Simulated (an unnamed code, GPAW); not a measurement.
## STM contrast on In2SSe monolayer

Aim: Tersoff-Hamann images of In2SSe monolayer at several biases.

Main program and level: GPAW 26.7.0 and the unnamed code; unnamed-code plane waves; layer without images along its normal, relaxation of atoms and in-plane cell, in the first sound run; inputs show where later runs differ.

## (1) The starting structure

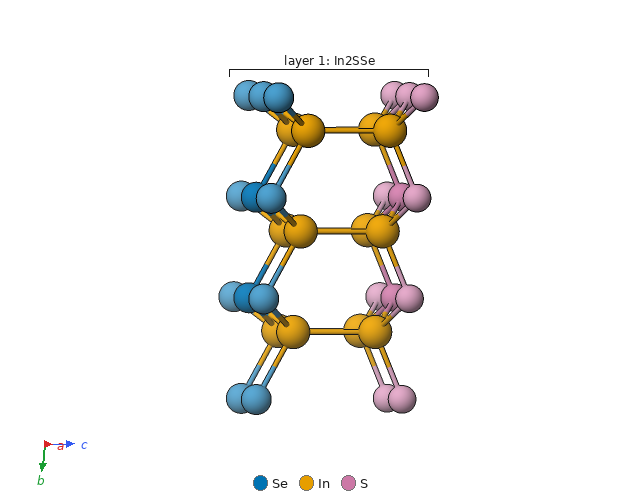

The cell as given, from the side, with the c axis across the page (selenium blue, indium orange, sulfur pink). 1×2×1 cells are drawn. Some periodic images of atoms are drawn too.

The cell holds 4 atoms: 1 Se, 2 In and 1 S. Cell: a = 4.017 Å, b = 4.017 Å, c = 19.055 Å, α = 90.0°, β = 90.0°, γ = 120.0°. Vacuum lies along c.

## (2) Relaxing the atoms

The atoms are relaxed first, since the surface dipole, and with it the work function, follows the positions of the outer layers.

Input file input.yaml:

```yaml
crystal:
  lattice:
    - [4.017, 0.0, 0.0]
    - [-2.0085, 3.478824047, 0.0]
    - [0.0, 0.0, 19.0554838417]
  atoms:
    - { symbol: Se, position: [0.3333333333, 0.6666666667, 0.3673483213] }
    - { symbol: In, position: [0.0, 0.0, 0.4346299018] }
    - { symbol: In, position: [0.0, 0.0, 0.5836683635] }
    - { symbol: S, position: [0.3333333333, 0.6666666667, 0.6326516787] }
  periodic: [true, true, false]
kpoints:
  mp_grid: { grid: [9, 9, 1] }
hamiltonian:
  xc: pbe
scf:
  occupations: { method: fermi_dirac, width: 0.05 }
relax:
  f_tol: 0.01
  max_steps: 90
  cell: {}
```

The run is started by

```console
$ dft run input.yaml --threads 4 --pin off --max-ram 8192MiB --backend cpu --events-out ev --progress --plain --runs-dir out
```

Numbers of over 12 decimals in the logs are rounded to 6 here.

The log of the run:

```text
Warning: crystal.periodic: the lattice vector that does not repeat stood 0.000° off the slab's normal, 19.055 Å along it as the deck builds it. The run solves the slab on a vector along the normal, 33.911 Å long, with every atom where it was (on the deck's vector they left 14.00 Å outside them, and the widest stretch free of ions among them is 2.84 Å). A fractional position that the run reports is one of the run's ce [...]
crystal.periodic: the lattice vector that does not repeat stood 0.000° off the slab's normal, 19.055 Å along it as the deck builds it. The run solves the slab on a vector along the normal, 33.911 Å long, with every atom where it was (on the deck's vector they left 14.00 Å outside them, and the widest stretch free of ions among them is 2.84 Å). A fractional position that the run reports is one of the run's cell, which [...]
Engine: dft, x86_64-unknown-linux-gnu
Pseudopotentials: kind: paw
Pseudopotential: Se, paw, valence charge 16, recommended cutoff 420 eV (normal), Se.paw
Pseudopotential: In, paw, valence charge 13, recommended cutoff 420 eV (normal), In.paw
Pseudopotential: S, paw, valence charge 6, recommended cutoff 420 eV (normal), S.paw
Functional definition: PBE
  parameter kappa = 0.804
  parameter beta = 0.066725
  exchange = pbe_x(kappa = kappa, mu = beta*pi^2/3)
  correlation = pbe_c(beta = beta)
Crystal: 4 atoms, lattice volume = 473.887 Å³
Basis set: ecut = 420 eV, 9317 PW (Γ), exchange–correlation on 54×54×480 points (8 copies of the dense FFT grid, shifted against one another)
Bands: 29, of which v1, the nominal top of the filled ones, is band 24 counted from 1 (23 counted from 0)
Symmetry: 6 space group operations
Space group: P3m1 (ITA 156), of the structure as read, at distance tolerance 7.8e-5 Å
k-points: 12 of 81 (time reversal used)
Non-local potential: Se, projectors of the file, l = 0: 2, l = 1: 2, l = 2: 3, l = 3: 1
Non-local potential: In, projectors of the file, l = 0: 2, l = 1: 2, l = 2: 2, l = 3: 2
Non-local potential: S, projectors of the file, l = 0: 2, l = 1: 2, l = 2: 2
PAW form: soft (Blöchl's): semilocal exchange-correlation on the pseudo side does not see the compensation charge
PAW one-centre angular grid: Se, 590 points (default); XC on 64 Gauss nodes
PAW one-centre angular grid: In, 590 points (default); XC on 64 Gauss nodes
PAW one-centre angular grid: S, 110 points (default); XC on 64 Gauss nodes
Initial density: superposition of atomic densities (neutral atoms: chi_scale 0, normalization atom), corrected by the library's trained network
Initial wavefunctions: pseudopotential atomic-orbital guess
Functional: x = pbe(κ = 0.804, μ = 0.219515), c = pbe(β = 0.066725)
SCF iter   1: F=—  HF=-17568.820085 eV  |F-HF|=—  |Δ(HF+E_count)|=         —  Δρ=1.25e-3  dr2=5.80e-2  ethr=1.77e-3  ⟨swp⟩=11.6  Hψ=2195  notcnv=0
preconditioner: auto → Resta (q_TF=auto, 1.863 Å⁻¹)  ε∞=1.6  [insulator: Δε(μ)=1.138 eV  Ē_g=13.604 eV  σ=0.050 eV  W_gap=1.00  n_scr=50 (ndim 8)  ℏωp=10.5 eV  f_vac=0.743  D(μ)=0.00/eV (n_scr^D=0)  ε∞_Penn≈1.6  vacuum switching on, ρ_ref=1.3e-2 e/Å³]
SCF iter   2: F=—  HF=-17568.839302 eV  |F-HF|=—  |Δ(HF+E_count)|=   1.92e-2  Δρ=1.80e-3  dr2=2.40e-1  ethr=1.21e-4  ⟨swp⟩=4.9  Hψ=854  notcnv=0  defer=9
SCF iter   3: F=—  HF=-17568.814732 eV  |F-HF|=—  |Δ(HF+E_count)|=   2.46e-2  Δρ=2.93e-4  dr2=1.73e-3  ethr=1.21e-4  ⟨swp⟩=3.9  Hψ=506  notcnv=0  defer=9
SCF iter   4: F=—  HF=-17568.815275 eV  |F-HF|=—  |Δ(HF+E_count)|=   5.43e-4  Δρ=1.86e-4  dr2=3.42e-4  ethr=3.61e-6  ⟨swp⟩=3.5  Hψ=840  notcnv=0  defer=8
SCF iter   5: F=—  HF=-17568.815407 eV  |F-HF|=—  |Δ(HF+E_count)|=   1.32e-4  Δρ=7.79e-5  dr2=3.01e-5  ethr=7.13e-7  ⟨swp⟩=2.7  Hψ=568  notcnv=0  defer=8
SCF iter   6: F=—  HF=-17568.815522 eV  |F-HF|=—  |Δ(HF+E_count)|=   1.15e-4  Δρ=3.44e-5  dr2=1.50e-5  ethr=6.27e-8  ⟨swp⟩=3.3  Hψ=787  notcnv=0  defer=8
SCF iter   7: F=—  HF=-17568.815519 eV  |F-HF|=—  |Δ(HF+E_count)|=   2.82e-6  Δρ=1.13e-5  dr2=9.26e-7  ethr=3.13e-8  ⟨swp⟩=2.5  Hψ=610  notcnv=0  defer=8
SCF iter   8: F=-17568.815519 eV  HF=-17568.815519 eV  |F-HF|=3.30e-8  |Δ(HF+E_count)|=   1.64e-7  Δρ=2.72e-6  dr2=6.31e-8  ethr=2.08e-10  ⟨swp⟩=5.5  Hψ=1955  notcnv=0
SCF 1 converged in 8 iterations: F = -17568.815519 eV  dr2 = 6.31e-8
  greatest PAW one-centre occupation: 1.000 electrons in one spin orbital (limit 2), on the Se atom at site 0 (counted from 0), in its partial waves of l = 2
relax step   1: F+E_penalty+E_count = -17568.81551909 eV  Δ(F+E_penalty+E_count) = +0.000e0 eV  max|allowed force component| = 1.050e0 eV/Å  Δτ_max = 0.0000 Å  P = +1.786 N/m  Ω = 473.887 Å³  fix = [c, alpha, beta]  reactions: c +0.000 N/m  (8 SCF iters, dr2 threshold 1.00e-7 eV, accepted)
Crystal: 4 atoms, lattice volume = 470.824 Å³
Basis set: ecut = 420 eV, 9281 PW (Γ), exchange–correlation on 54×54×480 points (8 copies of the dense FFT grid, shifted against one another)
Initial density: handed on by an earlier stage of this run
Initial wavefunctions: those handed on with the density
iter 1 solved again at ethr=3.92e-4 eV; its pass at ethr=3.10e-3 eV (dr2=1.88e-1 eV) is discarded
SCF iter   1: F=—  HF=-17568.931291 eV  |F-HF|=—  |Δ(HF+E_count)|=         —  Δρ=2.94e-3  dr2=1.85e-1  ethr=3.92e-4  ⟨swp⟩=2.0  Hψ=2348  notcnv=0
preconditioner: auto → Resta (q_TF=auto, 1.865 Å⁻¹)  ε∞=1.6  [insulator: Δε(μ)=1.589 eV  Ē_g=13.387 eV  σ=0.050 eV  W_gap=1.00  n_scr=50 (ndim 8)  ℏωp=10.5 eV  f_vac=0.736  D(μ)=0.00/eV (n_scr^D=0)  ε∞_Penn≈1.6  vacuum switching on, ρ_ref=1.3e-2 e/Å³]
SCF iter   2: F=—  HF=-17568.946903 eV  |F-HF|=—  |Δ(HF+E_count)|=   1.56e-2  Δρ=3.23e-3  dr2=4.66e-1  ethr=3.85e-4  ⟨swp⟩=5.8  Hψ=736  notcnv=0  recentre
SCF iter   3: F=—  HF=-17568.908223 eV  |F-HF|=—  |Δ(HF+E_count)|=   3.87e-2  Δρ=1.81e-3  dr2=6.07e-2  ethr=3.85e-4  ⟨swp⟩=4.8  Hψ=651  notcnv=0  defer=7
SCF iter   4: F=—  HF=-17568.898644 eV  |F-HF|=—  |Δ(HF+E_count)|=   9.58e-3  Δρ=7.68e-4  dr2=2.88e-3  ethr=1.27e-4  ⟨swp⟩=3.6  Hψ=624  notcnv=0  defer=9
SCF iter   5: F=—  HF=-17568.898339 eV  |F-HF|=—  |Δ(HF+E_count)|=   3.05e-4  Δρ=2.09e-4  dr2=2.38e-4  ethr=6.00e-6  ⟨swp⟩=2.8  Hψ=642  notcnv=0  defer=9
SCF iter   6: F=—  HF=-17568.898342 eV  |F-HF|=—  |Δ(HF+E_count)|=   3.02e-6  Δρ=6.64e-5  dr2=3.21e-5  ethr=4.96e-7  ⟨swp⟩=3.1  Hψ=681  notcnv=0  defer=9
SCF iter   7: F=—  HF=-17568.898342 eV  |F-HF|=—  |Δ(HF+E_count)|=   2.54e-7  Δρ=1.89e-5  dr2=1.60e-6  ethr=6.68e-8  ⟨swp⟩=3.2  Hψ=627  notcnv=0  defer=9
SCF iter   8: F=-17568.898343 eV  HF=-17568.898343 eV  |F-HF|=4.85e-8  |Δ(HF+E_count)|=   1.09e-6  Δρ=5.59e-6  dr2=1.27e-7  ethr=8.33e-10  ⟨swp⟩=6.7  Hψ=1661  notcnv=0
SCF 2 converged in 8 iterations: F = -17568.898343 eV  dr2 = 1.27e-7
relax step   2: F+E_penalty+E_count = -17568.89834303 eV  Δ(F+E_penalty+E_count) = -8.282e-2 eV  max|allowed force component| = 5.377e-1 eV/Å  Δτ_max = 0.1935 Å  P = -0.834 N/m  Ω = 470.824 Å³  energy of the carried Pulay correction = +1.433e-4 eV  fix = [c, alpha, beta]  reactions: c -0.000 N/m  (8 SCF iters, dr2 threshold 4.00e-7 eV, accepted)
Crystal: 4 atoms, lattice volume = 472.583 Å³
iter 1 solved again at ethr=2.05e-5 eV; its pass at ethr=3.10e-3 eV (dr2=9.85e-3 eV) is discarded
SCF iter   1: F=—  HF=-17568.919465 eV  |F-HF|=—  |Δ(HF+E_count)|=         —  Δρ=9.98e-4  dr2=1.04e-2  ethr=2.05e-5  ⟨swp⟩=3.2  Hψ=2200  notcnv=0
preconditioner: auto → Resta (q_TF=auto, 1.864 Å⁻¹)  ε∞=1.6  [insulator: Δε(μ)=1.468 eV  Ē_g=13.467 eV  σ=0.050 eV  W_gap=1.00  n_scr=50 (ndim 8)  ℏωp=10.5 eV  f_vac=0.739  D(μ)=0.00/eV (n_scr^D=0)  ε∞_Penn≈1.6  vacuum switching on, ρ_ref=1.3e-2 e/Å³]
SCF iter   2: F=—  HF=-17568.917847 eV  |F-HF|=—  |Δ(HF+E_count)|=   1.62e-3  Δρ=6.73e-4  dr2=8.32e-3  ethr=2.05e-5  ⟨swp⟩=3.8  Hψ=676  notcnv=0
SCF iter   3: F=—  HF=-17568.917327 eV  |F-HF|=—  |Δ(HF+E_count)|=   5.20e-4  Δρ=4.20e-4  dr2=6.13e-3  ethr=1.73e-5  ⟨swp⟩=3.5  Hψ=520  notcnv=0
SCF iter   4: F=—  HF=-17568.916794 eV  |F-HF|=—  |Δ(HF+E_count)|=   5.33e-4  Δρ=1.99e-4  dr2=5.95e-4  ethr=1.28e-5  ⟨swp⟩=1.5  Hψ=430  notcnv=0
SCF iter   5: F=—  HF=-17568.916665 eV  |F-HF|=—  |Δ(HF+E_count)|=   1.29e-4  Δρ=8.47e-5  dr2=8.98e-5  ethr=1.24e-6  ⟨swp⟩=2.4  Hψ=586  notcnv=0
SCF iter   6: F=—  HF=-17568.916656 eV  |F-HF|=—  |Δ(HF+E_count)|=   8.72e-6  Δρ=2.60e-5  dr2=3.48e-6  ethr=1.87e-7  ⟨swp⟩=2.6  Hψ=592  notcnv=0
SCF iter   7: F=—  HF=-17568.916656 eV  |F-HF|=—  |Δ(HF+E_count)|=   1.33e-7  Δρ=8.60e-6  dr2=5.02e-7  ethr=7.25e-9  ⟨swp⟩=2.8  Hψ=641  notcnv=0
SCF iter   8: F=-17568.916656 eV  HF=-17568.916656 eV  |F-HF|=6.52e-9  |Δ(HF+E_count)|=   8.42e-8  Δρ=1.38e-6  dr2=1.09e-8  ethr=8.33e-10  ⟨swp⟩=6.0  Hψ=1443  notcnv=0
SCF 3 converged in 8 iterations: F = -17568.916656 eV  dr2 = 1.09e-8
relax step   3: F+E_penalty+E_count = -17568.91665621 eV  Δ(F+E_penalty+E_count) = -1.831e-2 eV  max|allowed force component| = 1.589e-1 eV/Å  Δτ_max = 0.0394 Å  P = -0.063 N/m  Ω = 472.583 Å³  energy of the carried Pulay correction = +6.092e-5 eV  fix = [c, alpha, beta]  reactions: c -0.000 N/m  (8 SCF iters, dr2 threshold 4.00e-7 eV, accepted)
[...]
relax step   4: F+E_penalty+E_count = -17568.91848118 eV  Δ(F+E_penalty+E_count) = -1.825e-3 eV  max|allowed force component| = 1.642e-2 eV/Å  Δτ_max = 0.0138 Å  P = -0.051 N/m  Ω = 471.003 Å³  energy of the carried Pulay correction = +1.349e-4 eV  fix = [c, alpha, beta]  reactions: c -0.000 N/m  (6 SCF iters, dr2 threshold 4.00e-7 eV, accepted)
[...]
relax step   5: F+E_penalty+E_count = -17568.91852998 eV  Δ(F+E_penalty+E_count) = -4.880e-5 eV  max|allowed force component| = 1.835e-3 eV/Å  Δτ_max = 0.0020 Å  P = -0.017 N/m  Ω = 470.775 Å³  energy of the carried Pulay correction = +1.456e-4 eV  fix = [c, alpha, beta]  reactions: c -0.000 N/m  (5 SCF iters, dr2 threshold 1.69e-8 eV, accepted)
Initial wavefunctions: pseudopotential atomic-orbital guess (no wavefunctions were taken with the density)
iter 1 solved again at ethr=2.56e-7 eV; its pass at ethr=3.10e-3 eV (dr2=1.23e-4 eV) is discarded
SCF iter   1: F=—  HF=-17568.918396 eV  |F-HF|=—  |Δ(HF+E_count)|=         —  Δρ=5.23e-6  dr2=3.66e-8  ethr=2.56e-7  ⟨swp⟩=5.0  Hψ=3579  notcnv=0
eigensolver tolerance schedule: the retry pair's looser diagonalisation over-reported the residual by 3366.48 of it (diagonalisation noise at 0.39 of the residual, at the tolerance the schedule requests for it); recorded, not acted on — ethr = c·dr2/N_el stays at c = 1.0e-1
SCF iter   2: F=—  HF=-17568.918390 eV  |F-HF|=—  |Δ(HF+E_count)|=   6.23e-6  Δρ=2.75e-6  dr2=2.65e-8  ethr=7.62e-11  ⟨swp⟩=4.7  Hψ=1159  notcnv=0
SCF iter   3: F=—  HF=-17568.918390 eV  |F-HF|=—  |Δ(HF+E_count)|=   1.61e-8  Δρ=1.70e-6  dr2=1.18e-7  ethr=5.52e-11  ⟨swp⟩=3.0  Hψ=690  notcnv=0  recentre
SCF iter   4: F=—  HF=-17568.918390 eV  |F-HF|=—  |Δ(HF+E_count)|=   9.20e-9  Δρ=5.89e-7  dr2=5.77e-9  ethr=5.52e-11  ⟨swp⟩=2.5  Hψ=446  notcnv=0
SCF iter   5: F=—  HF=-17568.918390 eV  |F-HF|=—  |Δ(HF+E_count)|=  2.11e-10  Δρ=2.84e-7  dr2=3.93e-10  ethr=1.20e-11  ⟨swp⟩=2.6  Hψ=515  notcnv=0
SCF iter   6: F=—  HF=-17568.918390 eV  |F-HF|=—  |Δ(HF+E_count)|=  3.82e-10  Δρ=8.23e-8  dr2=3.41e-11  ethr=1.00e-12  ⟨swp⟩=2.7  Hψ=606  notcnv=0
SCF iter   7: F=-17568.918390 eV  HF=-17568.918390 eV  |F-HF|=2.18e-11  |Δ(HF+E_count)|=  9.09e-11  Δρ=2.93e-8  dr2=5.43e-12  ethr=1.00e-12  ⟨swp⟩=8.2  Hψ=2030  notcnv=0
SCF 6 converged in 7 iterations: F = -17568.918390 eV  dr2 = 5.43e-12
relax step   6: F+E_penalty+E_count = -17568.91839008 eV  Δ(F+E_penalty+E_count) = +1.399e-4 eV  max|allowed force component| = 1.853e-3 eV/Å  Δτ_max = 0.0000 Å  P = -0.018 N/m  Ω = 470.775 Å³  fix = [c, alpha, beta]  reactions: c -0.000 N/m  stress off target by 1.77e-2 N/m on what of the cell is left free  SCF on the basis re-selected at this cell (its energy is not comparable with the rows above)  (7 SCF iters)
basis re-selected at this cell: Δ(F+E_penalty+E_count) = +1.399e-4 eV, ΔP = -0.001 N/m vs the last step (what re-selecting the basis moved, of the pressure what is left beyond the Pulay correction that the steps carried, after the strain that the cell walked since its last selection, with what the two solves' SCF thresholds leave and, on support functions, any second-order correction that the steps lacked; it is no m [...]
SCF converged after 7 iterations
Free energy (F): -17568.918390 eV
Harris-Foulkes:  -17568.918390 eV  (|F-HF|=2.18e-11)
Internal energy: -17568.918390 eV  (E = F + TS)
E sigma→0 (E₀):  -17568.918390 eV
Entropy (-TS):   -0.000000 eV (-0.000 meV/atom)
Fermi energy:    -5.315793 eV
--- Per-component energies (eV) ---
  E_band       = -1115.225590
  E_kinetic    = 708.644181
  E_local      = -97230.250375  (includes V_loc(G=0)·N_el)
  E_nonlocal   = 167.534703
  E_hartree    = 48007.369130
  E_xc         = -630.281886
  E_vxc        = -381.952072  (∫ρ·V_xc dr)
  E_paw        = -10822.227454  (= ΣΔE_a)
  E_vpaw       = -393.939638  (= ΣTr[D̂ρ^β])
  E_aug_tail   = -0.000547  (compensation charges beyond the density's cutoff)
  E_ewald      = 42230.293858
  E_smearing   = -0.000000  (= −TS)
  E_closure    = -0.000000  (closes the sum)
  Σ components = -17568.918390   (vs F -17568.918390, Δ=0.00e0)
--- Forces (eV/Å), atoms counted from 1 ---
  atom   1  Se     0.00000000    -0.00000000     0.00185283
  atom   2  In     0.00000000     0.00000000    -0.00078854
  atom   3  In    -0.00000000     0.00000000    -0.00072134
  atom   4  S      0.00000000    -0.00000000    -0.00034343
  max |Σ_I F_I| component: 4.85e-7 eV/Å
--- 2D stress c σ (N/m, compression-positive) ---
       -0.017734      -0.000000      -0.000000
        0.000000      -0.017734       0.000000
       -0.000000       0.000000      -0.000000
  P = ½ c Tr σ = -0.0177 N/m
--- Relaxed structure (5 steps of the walk, 5 accepted, 1 SCFs on fresh bases) ---
  F+E_penalty+E_count = -17568.91839008 eV   max|allowed force component| = 1.853e-3 eV/Å   (the final SCF, on the basis selected at the relaxed cell)
  cell:  # Å, volume = 470.7754 Å³
    - [4.003792, 0.0, 0]
    - [-2.001896, 3.467385, 0]
    - [0, 0, 33.910968]
  atoms:
    - { symbol: Se, position: [0.333333, 0.666667, 0.204390] }
    - { symbol: In, position: [-1.0493356901083598e-18, 3.700743415201776e-17, 0.243261] }
    - { symbol: In, position: [-1.4951464914562546e-18, 3.700743415201776e-17, 0.326597] }
    - { symbol: S, position: [0.333333, 0.666667, 0.359888] }
```

The job ended after 15 s (4 threads of Intel Xeon Platinum 8488C (Sapphire Rapids), shared host; peak memory 0.87 GiB; 55 s of CPU time).

Relaxation path:

```csv
step,energy less that of the first step (eV),largest force component (eV/Å),volume (Å³)
1,0.0000,1.0504,473.89
2,-0.0828,0.5377,470.82
3,-0.1011,0.1589,472.58
4,-0.1030,0.0164,471.00
5,-0.1030,0.0018,470.78
6*,-0.1029,0.0019,470.78
```

Relaxation steps marked * repeat the geometry before them on a plane-wave basis chosen anew for their cell, so energy and pressure can jump there.

The run keeps the 6 symmetry operations that it works with, so distortions that break them were not tested.

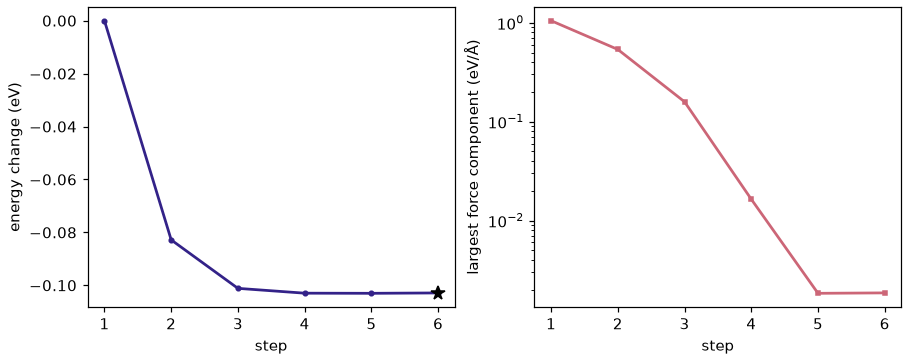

Energy and largest force along the relaxation. Stars mark steps on a basis chosen anew.

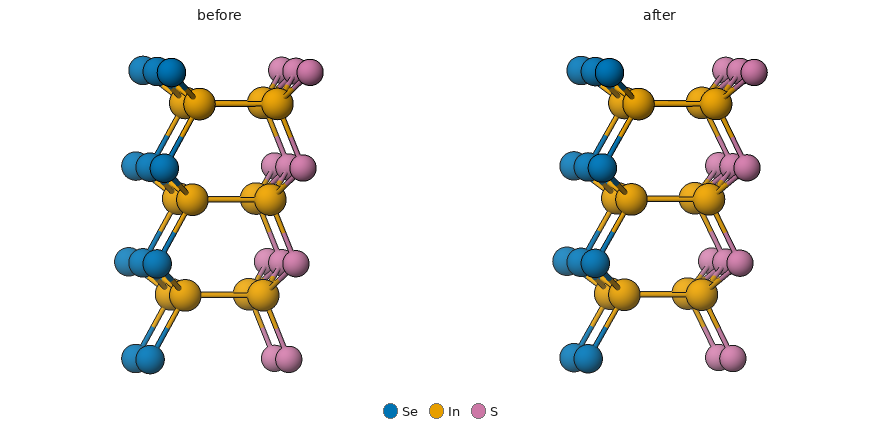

Before and after, at one scale.

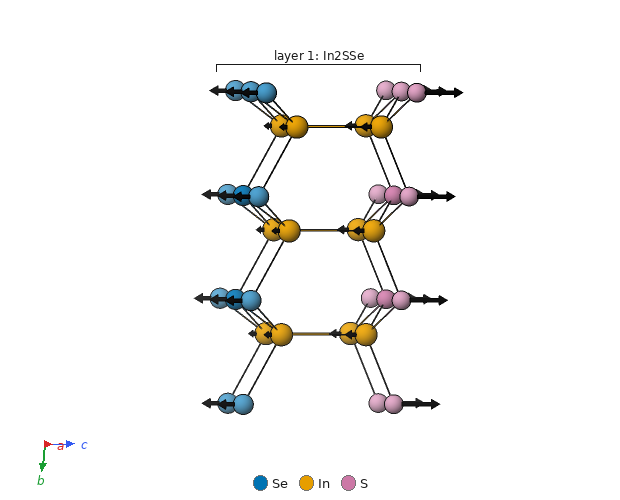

Displacements in the relaxation, exaggerated, measured against the changing cell; the longest in the cell stands for 0.15 Å. 1×2×1 cells are drawn. Some periodic images of atoms are drawn too.

| cell as run | before | after | change |
| --- | --- | --- | --- |
| a (Å) | 4.017 | 4.004 | -0.3 % |
| b (Å) | 4.017 | 4.004 | -0.3 % |

The atoms that moved most (Å, along periodic axes as changes of fractional coordinates times the final cell, across vacuum about the mean position):

```csv
atom,dx,dy,dz,length
S4,0.000,0.000,0.149,0.149
Se1,0.000,0.000,-0.069,0.069
In3,0.000,0.000,-0.047,0.047
In2,0.000,0.000,-0.033,0.033
```

The relaxed structure:

```
Se In S
1.0
     4.00379    0.00000    0.00000
    -2.00190    3.46739    0.00000
     0.00000    0.00000   33.91097
Se In S
1 2 1
Direct
  0.33333 0.66667 0.20439
  0.00000 0.00000 0.24326
  0.00000 0.00000 0.32660
  0.33333 0.66667 0.35989
```

Numbers from this step:

```
free energy         : -17568.9184 eV
gap by band count   : 1.503 eV
symmetry operations : 6
```

The relaxation lowered the energy of the cell by 0.103 eV.

(Part 1 of 3 ends here.)

[Logs are printed without paths, hosts, clocks, repeated set-up lines and the standing remarks that a program may print on its own settings, such as how far it seeks lower states.]

[Hosts, paths, dates, database ids (printed as entryN), source tags and the programs' standing remarks are cut or masked in the printed files.]
